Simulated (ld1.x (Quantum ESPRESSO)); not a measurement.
# Pseudopotential generation for scandium: PAW, PBEsol

Aim: build the potential from the settings below, then test how well it stands in for the atom: other configurations, scattering, ghost states and the plane-wave cutoff that it needs.

Program: ld1.x (Quantum ESPRESSO) 7.5. Reference atom: PBEsol, scalar-relativistic, spherical and spin-unpolarised. All values are calculated.

## Step 1: Starting point

Typed settings, in words:

```json
{
  "element": "scandium (Sc, Z = 21)",
  "type": "PAW",
  "frozen core": "[Ne]",
  "valence charge": "11",
  "reference configuration": "3s2 3p6 3d1 4s2 4p0",
  "partial waves": "3s (bound): rcut 1.40, rcutus 1.55 bohr; 4s (bound): rcut 1.40, rcutus 1.55 bohr; 3p (bound): rcut 1.60, rcutus 1.80 bohr; 4p (bound, empty): rcut 1.60, rcutus 1.80 bohr; 3d (bound): rcut 2.60, rcutus 2.90 bohr; 3d channel at 0.2 Ry: rcut 2.60, rcutus 2.90 bohr",
  "local potential": "all-electron potential smoothed inside 1.50 bohr (lloc = -1)",
  "core correction": "Bessel-smoothed model core, default radius (core density twice the valence density)",
  "augmentation charge": "PSQ, inside the norm-conserving radii"
}
```

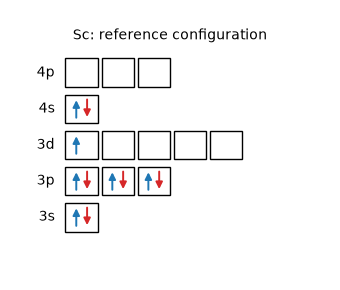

The outer shells as boxes. The arrows follow Hund's rule for the drawing; the calculation itself is spin-unpolarised.

The nodes and maxima of the atom's own shells, from an earlier all-electron run, set the scale for the radii.

All-electron outer shells of the reference configuration (PBEsol, scalar-relativistic, ld1.x):

```
shell  level (eV)  outermost node (bohr)  outermost maximum (bohr)
   2s     -473.67                   0.10                      0.28
   2p     -387.95                      –                      0.23
   3s      -54.88                   0.42                      0.92
   3p      -33.55                   0.39                      0.97
   4s       -4.19                   1.33                      3.10
   3d       -3.25                      –                      1.10
   4p       -1.45                   1.49                      4.03
```

## Step 2: Generation

Sc.in reads:

```
 &input
   title='Sc', zed=21., rel=1, dft='PBESOL', iswitch=3,
   config='[Ar] 3d1 4s2 4p0',
   nld=3, rlderiv=3.15, eminld=-6.0, emaxld=5.0, deld=0.02
 /
 &inputp
   pseudotype=3, lpaw=.true., tm=.true., lloc=-1, rcloc=1.50,
   nlcc=.true., new_core_ps=.true.,
   which_augfun='PSQ', rmatch_augfun_nc=.true.,
   file_pseudopw='Sc.UPF', file_wfcaegen='ae.wfc', file_wfcncgen='nc.wfc', file_beta='beta', file_chi='chi', file_wfcusgen='us.wfc'
 /
6
3S  1  0   2.00   0.00  1.40  1.55  0.0
4S  2  0   2.00   0.00  1.40  1.55  0.0
3P  2  1   6.00   0.00  1.60  1.80  0.0
4P  3  1   0.00   0.00  1.60  1.80  0.0
3D  3  2   1.00   0.00  2.60  2.90  0.0
3D  3  2   0.00   0.20  2.60  2.90  0.0
 &test
   configts(1)='3s2 3p6 3d1 4s2 4p0'
 /
```

The run is started by

```
$ ld1.x < Sc.in > Sc.out
```

Output in Sc.out (without the banner and most projector matrices):

```text
     Program LD1 v.7.5
     --------------------------- All-electron run ----------------------------

     Sc
     scalar relativistic calculation

     atomic number is 21.00
     dft =PBESOL   lsd =0 sic =0 latt =0  beta=0.20 tr2=1.0E-14
     Exchange-correlation= PBESOL
                           (   1   4  10   8   0   0   0)
     mesh =1173 r(mesh) = 100.03074 a.u. xmin = -7.00 dx = 0.01250
     1 Ry =  13.60569312 eV, c = 137.03599908

     n l     nl                  e(Ry)          e(Ha)          e(eV)
     1 0     1S 1( 2.00)      -322.7766      -161.3883     -4391.5994
     2 0     2S 1( 2.00)       -34.8140       -17.4070      -473.6682
     2 1     2P 1( 6.00)       -28.5141       -14.2570      -387.9538
     3 0     3S 1( 2.00)        -4.0333        -2.0167       -54.8761
     3 1     3P 1( 6.00)        -2.4658        -1.2329       -33.5484
     3 2     3D 1( 1.00)        -0.2386        -0.1193        -3.2462
     4 0     4S 1( 2.00)        -0.3078        -0.1539        -4.1880
     4 1     4P 1( 0.00)        -0.1066        -0.0533        -1.4505

     final scf error:  4.8E-15 reached in  30 iterations

     Etot =   -1526.292070 Ry,    -763.146035 Ha,  -20766.261521 eV

     Ekin =    1537.665651 Ry,     768.832826 Ha,   20921.006979 eV
     Encl =   -3627.711114 Ry,   -1813.855557 Ha,  -49357.524158 eV
     Eh   =     639.631808 Ry,     319.815904 Ha,    8702.634097 eV
     Exc  =     -75.878416 Ry,     -37.939208 Ha,   -1032.378439 eV

     normalization and overlap integrals

     s(1S/1S) =  1.000000  <r> =   0.0731  <r2> =    0.0072  r(max) =   0.0476
     s(2S/2S) =  1.000000  <r> =   0.3439  <r2> =    0.1400  r(max) =   0.2845
     s(2P/2P) =  1.000000  <r> =   0.3079  <r2> =    0.1171  r(max) =   0.2329
     s(3S/3S) =  1.000000  <r> =   1.0758  <r2> =    1.3358  r(max) =   0.9213
     s(3P/3P) =  1.000000  <r> =   1.1694  <r2> =    1.6135  r(max) =   0.9685
     s(3D/3D) =  1.000000  <r> =   1.8674  <r2> =    4.8053  r(max) =   1.0974
     s(4S/4S) =  1.000000  <r> =   3.7092  <r2> =   15.8151  r(max) =   3.0971
     s(4P/4P) =  1.000000  <r> =   5.0162  <r2> =   29.5030  r(max) =   4.0268

     ------------------------ End of All-electron run ------------------------

     --------------------- Generating PAW atomic setup --------------------

      Generating local potential from pseudized AE potential:
      Matching radius rcloc =   1.5000

      Local pseudo, rcloc= 1.500 Estimated cut-off energy=    10.95 Ry

      Computing core charge for nlcc:

       r > 0.56 : true rho core
      Core charge pseudized with two Bessel functions
      Integrated core pseudo-charge :   6.10
      Wfc-us  3S rcutus= 1.538  Estimated cut-off energy=    22.04 Ry
      Wfc-us  4S rcutus= 1.538  Estimated cut-off energy=    42.32 Ry
      Wfc-us  3P rcutus= 1.787  Estimated cut-off energy=    26.07 Ry
      Wfc-us  4P rcutus= 1.787  Estimated cut-off energy=    47.58 Ry
      Wfc-us  3D rcutus= 2.873  Estimated cut-off energy=    14.07 Ry
      Wfc-us  3D rcutus= 2.873  Estimated cut-off energy=    24.53 Ry

     Required augmentation: PSQ   radius:    2.900000

     Q pseudized with Bessel functions
     Expected ecutrho=     184.4953 due to l1=  0   l2=  2

     Estimated PAW energy = -154.768371 Ryd

     The PAW screened D coefficients
     5.32239     1.67509     0.00000     0.00000     0.00000     0.00000
     1.67509     0.50217     0.00000     0.00000     0.00000     0.00000
     0.00000     0.00000    -0.57895     0.11781     0.00000     0.00000
     0.00000     0.00000     0.11781    -0.00017     0.00000     0.00000
     0.00000     0.00000     0.00000     0.00000    -0.35954    -0.15020
     0.00000     0.00000     0.00000     0.00000    -0.15020    -0.26324

     The PAW descreened D coefficients (US)
     0.28504    -0.13969     0.00000     0.00000     0.00000     0.00000
    -0.13969    -0.11571     0.00000     0.00000     0.00000     0.00000
     0.00000     0.00000     1.43268    -0.08097     0.00000     0.00000
     0.00000     0.00000    -0.08097    -0.29272     0.00000     0.00000
     0.00000     0.00000     0.00000     0.00000     2.95355     1.83016
     0.00000     0.00000     0.00000     0.00000     1.83016    -0.07249

     ------------------- End of pseudopotential generation -------------------

     [... the all-electron block is printed once more ...]


     Computing logarithmic derivative in   3.15582
     Computing logarithmic derivative in   3.15582
     Computing the partial wave expansion
     R is outside the sphere for l=    0 j= 0.00
     R is outside the sphere for l=    0 j= 0.00
     R is outside the sphere for l=    1 j= 0.00
     R is outside the sphere for l=    1 j= 0.00
     R is outside the sphere for l=    2 j= 0.00
     R is outside the sphere for l=    2 j= 0.00

     ---------------------- Testing the pseudopotential ----------------------

     Sc
     scalar relativistic calculation

     atomic number is 21.00   valence charge is 11.00
     dft = SLA  PW   PSX  PSC   lsd =0 sic =0 latt =0  beta=0.20 tr2=1.0E-14
     mesh =1173 r(mesh) = 100.03074 xmin = -7.00 dx = 0.01250

     n l     nl             e AE (Ry)        e PS (Ry)    De AE-PS (Ry)
     1 0     3S   1( 2.00)       -4.03332       -4.03327       -0.00005
     2 1     3P   1( 6.00)       -2.46576       -2.46572       -0.00004
     3 2     3D   1( 1.00)       -0.23859       -0.23857       -0.00002
     2 0     4S   1( 2.00)       -0.30781       -0.30781       -0.00001
     3 1     4P   1( 0.00)       -0.10661       -0.10661       -0.00000

     eps = 8.5E-16  iter =  6

     Etot =   -1526.292070 Ry,    -763.146035 Ha,  -20766.261521 eV
     Etotps =  -154.768364 Ry,     -77.384182 Ha,   -2105.730859 eV

     Ekin =     111.594211 Ry,      55.797106 Ha,    1518.316591 eV
     Encl =    -263.612777 Ry,    -131.806388 Ha,   -3586.634544 eV
     Ehrt =      73.128842 Ry,      36.564421 Ha,     994.968577 eV
     Ecxc =     -75.878640 Ry,     -37.939320 Ha,   -1032.381484 eV
     (Ecc =     -21.373385 Ry,     -10.686693 Ha,    -290.799718 eV)

     ---------------------- End of pseudopotential test ----------------------
```

Run time: 3.1 s. Hardware: 1 thread of Intel Xeon Platinum 8559C, shared host. This counts the later configuration tests of the new file too.

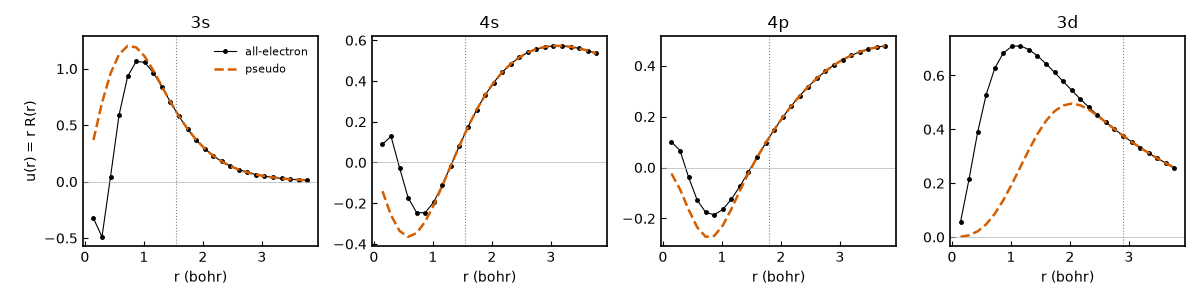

All-electron and pseudo partial waves (3s, 4s, 4p, 3d), with the matching radii dotted. The curves join 26 sampled radii, too few to resolve the innermost nodes.

(Part 1 of 2 ends here.)
